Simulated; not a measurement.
# Nb3B2: a trial structure relaxed

Where does Nb3B2 go from the start given, tetradymite type (R-3m, No. 166)?

Computed with an electronic-structure code (DFT PBE, scalar-relativistic, plane waves, PAW, unless a step's input says otherwise).

## 1. The system as given

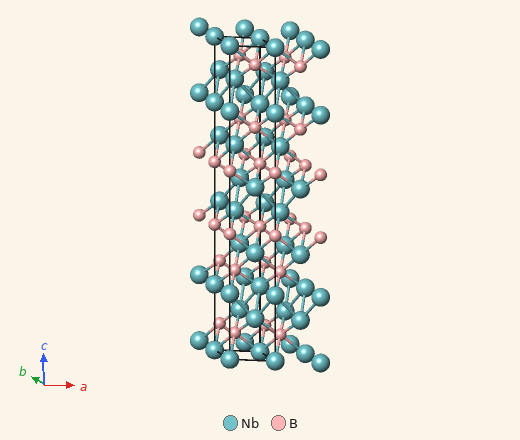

The starting structure, seen slightly off an axis (niobium teal, boron pink). 2×2×1 cells are drawn. Atoms on the faces are drawn again on the opposite ones. The cell drawn here is the conventional one.

Structure file:

```
CELL_PARAMETERS angstrom
1.59242 0.91938 7.38167
-1.59242 0.91938 7.38167
0.00000 -1.83877 7.38167
ATOMIC_POSITIONS crystal
Nb 0.00000 0.00000 0.00000
Nb 0.20950 0.20950 0.20950
Nb 0.79050 0.79050 0.79050
B 0.40000 0.40000 0.40000
B 0.60000 0.60000 0.60000
```

## 2. A first look at the start

The input, input.yaml:

```yaml
crystal:
  lattice:
    - [1.5924196436, 0.9193839099, 7.3816728118]
    - [-1.5924196436, 0.9193839099, 7.3816728118]
    - [0.0, -1.8387678197, 7.3816728118]
  atoms:
    - { symbol: Nb, position: [0.0, 0.0, 0.0] }
    - { symbol: Nb, position: [0.2095, 0.2095, 0.2095] }
    - { symbol: Nb, position: [0.7905, 0.7905, 0.7905] }
    - { symbol: B, position: [0.4, 0.4, 0.4] }
    - { symbol: B, position: [0.6, 0.6, 0.6] }
basis:
  ecutwfc: 420
kpoints:
  mp_grid: { grid: [6, 6, 6] }
hamiltonian:
  xc: pbe
scf:
  occupations: { method: gaussian, width: 0.1 }
  lower_state_search: "off"
output:
  forces: true
  stress: true
  eigenvalues: true
```

Launch:

```bash
$ dft run input.yaml --threads 1 --pin off --max-ram 2560MiB --backend cpu --events-out ev --progress --plain --runs-dir out
```

The program printed, cut to the lines that bear on the results:

```text
[...]
SCF converged after 7 iterations
Free energy (F): -13970.117197 eV
[...]
E sigma→0 (E₀):  -13970.110340 eV
Entropy (-TS):   -0.013713 eV (-2.743 meV/atom)
Fermi energy:    16.997443 eV
[...]
--- Forces (eV/Å), atoms counted from 1 ---
  atom   1  Nb     0.00000000     0.00000000    -0.00000000
  atom   2  Nb     0.00000000     0.00000000     3.12882972
  atom   3  Nb    -0.00000000    -0.00000000    -3.12882972
  atom   4  B     -0.00000000    -0.00000000    -0.92284182
  atom   5  B      0.00000000     0.00000000     0.92284182
[...]
--- Stress (GPa, compression-positive) ---
       11.719383       0.000000       0.000000
        0.000000      11.719383      -0.000000
        0.000000      -0.000000       6.896788
  P = ⅓ Tr σ = 10.1119 GPa (101.119 kbar)
--- Band table (eV; the first three rows and the last of 32) ---
[...]
```

It took 3 s on 1 thread of Arm Neoverse V1, shared host; peak memory 0.34 GiB.

The probe gives pressure 10.1 GPa, largest force 3.13 eV/Å, gap on this mesh none (metal). With stress or forces this large, a rough relaxation on a coarse mesh goes ahead of the careful one.

[end of part 1 of 3]
